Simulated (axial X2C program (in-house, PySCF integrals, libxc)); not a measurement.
# Run report: ZrF⁻, relativistic diatomic calculation

System: ZrF⁻, single determinant with M_S = 1 and |Λ| = 0.
Method: PW91, spin-free X2C-1e, Zr dyall-av4z, F dyall-av4z (cores contracted) (axial X2C program (in-house, PySCF integrals, libxc)).

## Input file
```
{"zs": [40, 9], "q": -1, "bas": ["dyall-av4z", "dyall-av4z"], "levels": ["PBE0", "HF", "PW91", "TPSSh"], "cc": false, "r0": 2.18, "npts": 10, "nst": 2, "ntry": 6}
```

The line is the task of a batch: nuclear charges, charge, bases, the levels to run, a first guess of the distance and further settings. This report covers PW91 without spin-orbit coupling. The log is that of the reference distance 1.921 Å.

Hardware: 1 thread of Arm Neoverse N1, 90 GiB of memory available, shared host.

The run was one of a batch that the task file lists, launched with:
```bash
python <driver script> task.json out
```

## Output
```
spin-free X2C-1e  PW91
basis functions 273  fitting functions 1141  grid points 5082
iter        total energy     max residual
   1      -3698.672732037     1.41e-01
   2      -3698.675901184     1.15e-02
   3      -3698.677469506     2.21e-02
   4      -3698.677902703     4.07e-03
   5      -3698.677937149     5.80e-04
   6      -3698.677943179     1.65e-03
   7      -3698.677948214     6.45e-04
   8      -3698.677948783     2.59e-04
   9      -3698.677949168     2.51e-04
  10      -3698.677949261     3.03e-05
  11      -3698.677949299     5.40e-05
  12      -3698.677949323     2.55e-05
  13      -3698.677949343     9.64e-06
  14      -3698.677949349     4.33e-06
converged
one-electron -5314.49038898  Coulomb 1642.65801195  exact exchange 0.00000000  xc functional -126.01464881  nuclear repulsion 99.16907649
```

## The points of the curve

| R (Å) | E (hartree) | dipole (D; origin at the first atom, positive when the second is positive) | highest filled (eV) | lowest empty (eV) |
| --- | --- | --- | --- | --- |
| 1.806 | −3698.672370 | 1.84 | 1.46 | 1.33 |
| 1.863 | −3698.676776 | 1.61 | 1.41 | 1.33 |
| 1.921 | −3698.677949 | 1.35 | 1.36 | 1.34 |
| 1.988 | −3698.676347 | 1.02 | 1.30 | 1.34 |
| 2.055 | −3698.672486 | 0.67 | 1.24 | 1.34 |

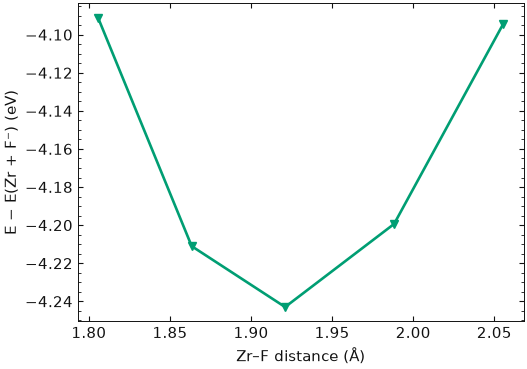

Fig. 1: Energy at 5 bond lengths, for one set of occupations held fixed; the line joins the points. A polynomial of degree 3 through 5 points gives rₑ = 1.918 Å, ωₑ = 586.2 cm⁻¹ and Bₑ = 0.2923 cm⁻¹. The minimum lies 4.24 eV below Zr + F⁻, each computed as one determinant at the same level.

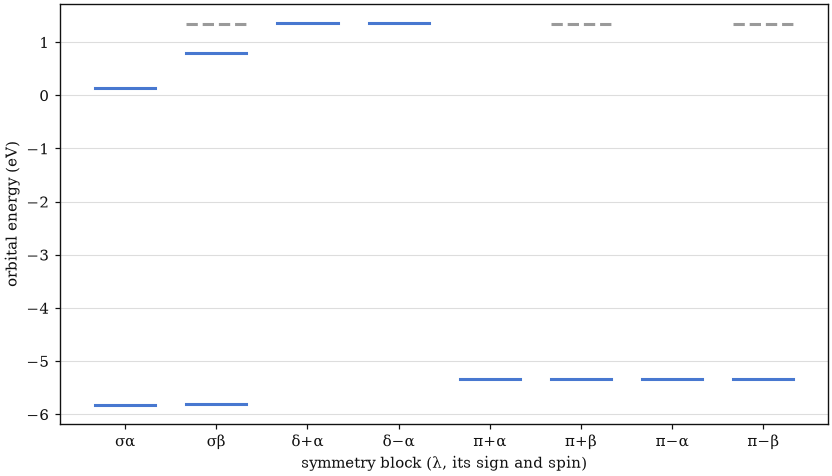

Fig. 2: Orbital energies near the frontier at 1.92 Å, filled (solid) and empty (dashed); a label such as π−α means λ = −1 and α spin. The highest filled orbital (δ+α; 99 % Zr d) lies at 1.36 eV, the lowest empty one (σβ; 94 % Zr p, 6 % Zr s) at 1.34 eV. A filled level above zero is held only by the finite basis .

## Key numbers

```tsv
quantity	value
outcome	converged; a filled level lies above zero
bond length rₑ	1.918 Å
ωₑ	586.2 cm⁻¹
energy at the minimum	−3698.67795 hartree
depth below the fragments	4.24 eV
largest ⟨S²⟩ along the curve	2.29
wall time	13 s
peak memory	0.57 GiB
```

## Remarks

The highest filled level (PW91, up to 1.46 eV) lies above zero. That is common for anions, where the functional's self-interaction leaves the outer electrons unbound; only the finite basis holds them, so such levels depend on it. ⟨S²⟩ reaches 2.29 where a pure state of this multiplicity has 2.00, so the determinant is spin-contaminated. Limits: 5 of the 10 points asked for were kept; at some distances an empty level lies below a filled one, since the occupations are held fixed.
